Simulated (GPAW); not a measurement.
Property calculation of CH4BN (charge −1) (part 1 of 2)

CH4BN, charge −1, multiplicity 2, SMILES [BH2-]N=C, computed with PBE/dzp, UKS, scalar-relativistic datasets (GPAW 26.7.0).

The geometry comes from this level: GFN2-xTB.

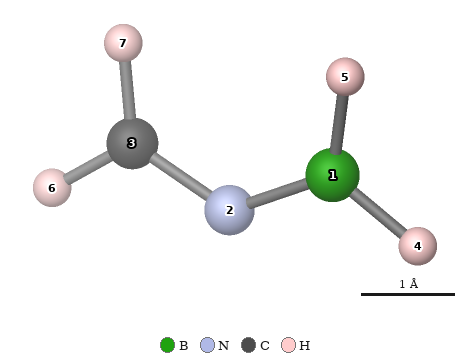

Fig. 1: The structure (ball-and-stick view, seen at a tilt; atoms are numbered from 1 in the order of the input). Bond lengths as drawn: B–H 1.21 to 1.23 Å, B–N 1.38 Å, C–H 1.09 to 1.11 Å and C–N 1.32 Å.

## Input file (calc.py)
```python
from ase.io import read
from gpaw import GPAW

# Set up the molecule
molecule = read("molecule.xyz")
molecule.center(vacuum=5.5)
molecule.set_initial_magnetic_moments([0.333333, 0.333333, 0.333333, 0.0, 0.0, 0.0, 0.0])

# Ground state
calculator = GPAW(mode="lcao",
                  basis="dzp",
                  h=0.18,
                  xc="PBE",
                  charge=-1,
                  occupations={"name": "fermi-dirac", "width": 0.0, "fixmagmom": True},
                  maxiter=150,
                  symmetry="off",
                  txt="-")
molecule.calc = calculator

energy = molecule.get_potential_energy()
print(f"Energy                  {energy:.5f} eV")
forces = molecule.get_forces()
print("Forces (eV/Ang)")
for symbol, f in zip(molecule.symbols, forces):
    print(f'{symbol:2} {f[0]:9.4f} {f[1]:9.4f} {f[2]:9.4f}')
print("Moments:", molecule.get_magnetic_moments().round(3))
```

## File molecule.xyz
```
7

B     -1.011090     0.215890    -0.617010
N     -0.097100    -0.638420    -0.029460
C      1.002760    -0.329310     0.627020
H     -2.029390    -0.250170    -1.073600
H     -0.873010     1.431100    -0.742340
H      1.699810    -1.122220     0.913860
H      1.308010     0.693130     0.921530
```

Machine: 1 thread of Intel Xeon @ 2.70GHz, 189 GiB of memory available, shared host.

Command:
```bash
OMP_NUM_THREADS=1 python calc.py
```

## The program's output
```
__  _  _
 | _ |_)|_||  |
 |__||  | ||/\| - 26.7.0

units:  Angstrom and eV
cores:  1
OpenMP: False

Versions:
  Python: 3.12.14
  ASE:    3.29.0
  Numpy:  2.5.5
  Scipy:  1.18.1
  Libxc:  7.0.0

Input parameters:
  mode=LCAO(),
  basis={'default': 'dzp'},
  charge=-1,
  h=0.18,
  maxiter=150,
  occupations=Occupations(name='fermi-dirac', width=0.0, fixmagmom=True),
  symmetry=Symmetry(point_group=False, time_reversal=False),
  xc=XC(name='PBE')
         .-----------------------------------.
        /|                                   |
       / |                                   |
      /  |                                   |
     /   |                                   |
    /    |                                   |
   /     |                                   |
  /      |                                   |
 *       |                                   |
 |       |                                   |
 |       |                 H                 |
 |       |                C                  |
 |       |            HN   H                 |
 |       |        H  B                       |
 |       |                                   |
 |       |                                   |
 |       .-----------------------------------.
 |      /                                   /
 |     /                                   /
 |    /                                   /
 |   /                                   /
 |  /                                   /
 | /                                   /
 |/                                   /
 *-----------------------------------*

Atoms  # Å, Bohr magnetons
|   | symbol |        x |        y |        z |    initial magnetic moments |
|---|--------|----------|----------|----------|-----------------------------|
| 0 |      B | 6.518300 | 6.838110 | 5.956590 | ( 0.0000,  0.0000,  0.3333) |
| 1 |      N | 7.432290 | 5.983800 | 6.544140 | ( 0.0000,  0.0000,  0.3333) |
| 2 |      C | 8.532150 | 6.292910 | 7.200620 | ( 0.0000,  0.0000,  0.3333) |
| 3 |      H | 5.500000 | 6.372050 | 5.500000 | ( 0.0000,  0.0000,  0.0000) |
| 4 |      H | 6.656380 | 8.053320 | 5.831260 | ( 0.0000,  0.0000,  0.0000) |
| 5 |      H | 9.229200 | 5.500000 | 7.487460 | ( 0.0000,  0.0000,  0.0000) |
| 6 |      H | 8.837400 | 7.315350 | 7.495130 | ( 0.0000,  0.0000,  0.0000) |

Unit cell  # Å
| periodic |         x |         y |         z |   lengths |    angles |
|----------|-----------|-----------|-----------|-----------|-----------|
|       no | 14.729200 |  0.000000 |  0.000000 | 14.729200 | 90.000000 |
|       no |  0.000000 | 13.553320 |  0.000000 | 13.553320 | 90.000000 |
|       no |  0.000000 |  0.000000 | 12.995130 | 12.995130 | 90.000000 |

Number of symmetries: 1
Symmetry operations  # r_c * U_cc + t_c -> r_c
|   | kind |            matrix            |
|---|------|------------------------------|
| 0 |  E   |  1, 0, 0,  0, 1, 0,  0, 0, 1 |

BZ-sampling:
  Number of BZ points: 1
  Number of IBZ points: 1

  Monkhorst-Pack size: [1, 1, 1]
  Monkhorst-Pack shift: [0, 0, 0]

K-points  # in reciprocal-cell coordinates
|   |                                coordinates |     weight |
|---|--------------------------------------------|------------|
| 0 | (  0.00000000,   0.00000000,   0.00000000) | 1.00000000 |

basis functions: 59
Spin-components: 2 (collinear spins)
Bands:           15
Projectors:      27
Spin-degeneracy: 1
Datatype:        <class 'float'>

  Storage: CPU
  Wave functions: 14_160 bytes (14_160 per core)

Parallelization:
  kpt:    1
  domain: 1
  band:   1

Density:
  Valence electrons: 16.0
  Components: 2
  Grid points: [80 76 72]
  Charge: -1.0  # |e|

Potential:
  Grid points: [80 76 72]

species:
  B:
    name:    Boron
    Z:       5.0
    valence: 3
    core:    2
    charge:  0.0  # [|e|]
    file:    B.PBE.gz
    compensation charges:
      type: gauss
      rc: 0.20  # [Å]
      lmax: 2
    cutoffs:
      filter: 1.14  # [Å]
      core: 1.38  # [Å]
    projectors
    | kind |    occ | energy [eV] | rcut [Å] |
    |------|--------|-------------|----------|
    |   2s |  2.000 |      -9.443 |    0.635 |
    |   2p |  1.000 |      -3.606 |    0.635 |
    |    s |        |      17.768 |    0.635 |
    |    p |        |      23.605 |    0.635 |
    |    d |        |       0.000 |    0.635 |

    LCAO basis set for B:
      Name: dzp
      File: B.dzp.basis.gz
      Number of radial functions: 5
      Number of spherical harmonics: 13
        l=0, rc=6.6719 Bohr: 2s-sz confined orbital
        l=1, rc=8.2188 Bohr: 2p-sz confined orbital
        l=0, rc=3.7500 Bohr: 2s-dz split-valence wave
        l=1, rc=4.6094 Bohr: 2p-dz split-valence wave
        l=2, rc=8.2188 Bohr: d-type Gaussian polarization
      Number of RI-basis functions 0

  N:
    name:    Nitrogen
    Z:       7.0
    valence: 5
    core:    2
    charge:  0.0  # [|e|]
    file:    N.PBE.gz
    compensation charges:
      type: gauss
      rc: 0.18  # [Å]
      lmax: 2
    cutoffs:
      filter: 1.11  # [Å]
      core: 0.96  # [Å]
    projectors
    | kind |    occ | energy [eV] | rcut [Å] |
    |------|--------|-------------|----------|
    |   2s |  2.000 |     -18.583 |    0.603 |
    |   2p |  3.000 |      -7.089 |    0.529 |
    |    s |        |       8.629 |    0.603 |
    |    p |        |      20.123 |    0.529 |
    |    d |        |       0.000 |    0.577 |

    LCAO basis set for N:
      Name: dzp
      File: N.dzp.basis.gz
      Number of radial functions: 5
      Number of spherical harmonics: 13
        l=0, rc=4.8594 Bohr: 2s-sz confined orbital
        l=1, rc=6.0625 Bohr: 2p-sz confined orbital
        l=0, rc=2.6094 Bohr: 2s-dz split-valence wave
        l=1, rc=3.2656 Bohr: 2p-dz split-valence wave
        l=2, rc=6.0625 Bohr: d-type Gaussian polarization
      Number of RI-basis functions 0

  C:
    name:    Carbon
    Z:       6.0
    valence: 4
    core:    2
    charge:  0.0  # [|e|]
    file:    C.PBE.gz
    compensation charges:
      type: gauss
      rc: 0.20  # [Å]
      lmax: 2
    cutoffs:
      filter: 1.14  # [Å]
      core: 1.14  # [Å]
    projectors
    | kind |    occ | energy [eV] | rcut [Å] |
    |------|--------|-------------|----------|
    |   2s |  2.000 |     -13.751 |    0.635 |
    |   2p |  2.000 |      -5.284 |    0.635 |
    |    s |        |      13.461 |    0.635 |
    |    p |        |      21.927 |    0.635 |
    |    d |        |       0.000 |    0.635 |

    LCAO basis set for C:
      Name: dzp
      File: C.dzp.basis.gz
      Number of radial functions: 5
      Number of spherical harmonics: 13
        l=0, rc=5.5469 Bohr: 2s-sz confined orbital
        l=1, rc=6.6719 Bohr: 2p-sz confined orbital
        l=0, rc=3.0312 Bohr: 2s-dz split-valence wave
        l=1, rc=3.7500 Bohr: 2p-dz split-valence wave
        l=2, rc=6.6719 Bohr: d-type Gaussian polarization
      Number of RI-basis functions 0

  H:
    name:    Hydrogen
    Z:       1.0
    valence: 1
    core:    0
    charge:  0.0  # [|e|]
    file:    H.PBE.gz
    compensation charges:
      type: gauss
      rc: 0.15  # [Å]
      lmax: 2
    cutoffs:
      filter: 0.85  # [Å]
      core: 0.53  # [Å]
    projectors
    | kind |    occ | energy [eV] | rcut [Å] |
    |------|--------|-------------|----------|
    |   1s |  1.000 |      -6.494 |    0.476 |
    |    s |        |      20.717 |    0.476 |
    |    p |        |       0.000 |    0.476 |

    LCAO basis set for H:
      Name: dzp
      File: H.dzp.basis.gz
      Number of radial functions: 3
      Number of spherical harmonics: 5
        l=0, rc=6.4219 Bohr: 1s-sz confined orbital
        l=0, rc=3.6094 Bohr: 1s-dz split-valence wave
        l=1, rc=6.4219 Bohr: p-type Gaussian polarization
      Number of RI-basis functions 0

Reference energy: -3228.799836  # eV

eigensolver:
  <gpaw.new.lcao.eigensolver.LCAOEigensolver object at 0x7fa2b4890e30>
density mixing:
  MSR1-Mixer
  Pratt-step length: 0.05
  Maximum mixing coefficient: 0.75
  Old densities: 10
  SVD Regularization: 0.005
  Good broyden scale: 1.0
  Trust region scale: 1.0
  Backstep threshold: 4.0
  History deletion threshold: 6.0
  Fourier metric: weight=20.0, sigma=0.015

occupation numbers:
  Fixed magnetic moment: 1.000
  # Zero width

FastPoissonSolver using
    Stencil: 6*3+1=19 point O(h^6) finite-difference Laplacian
    FFT axes: []
    FST axes: [np.int64(2), np.int64(1), np.int64(0)]

xc functional:
  name: PBE with 2 nearest neighbor stencil
interpolation: tri-quintic # 5. degree polynomial

         .-----------------------------------.
        /|                                   |
       / |                                   |
      /  |                                   |
     /   |                                   |
    /    |                                   |
   /     |                                   |
  /      |                                   |
 *       |                                   |
 |       |                                   |
 |       |                 H                 |
 |       |                C                  |
 |       |            HN   H                 |
 |       |        H  B                       |
 |       |                                   |
 |       |                                   |
 |       .-----------------------------------.
 |      /                                   /
 |     /                                   /
 |    /                                   /
 |   /                                   /
 |  /                                   /
 | /                                   /
 |/                                   /
 *-----------------------------------*
```

The GPAW run behind this (7 atoms in its input) took 54 s on one thread of Intel Xeon at 2.7 GHz. The machine was shared with other jobs.
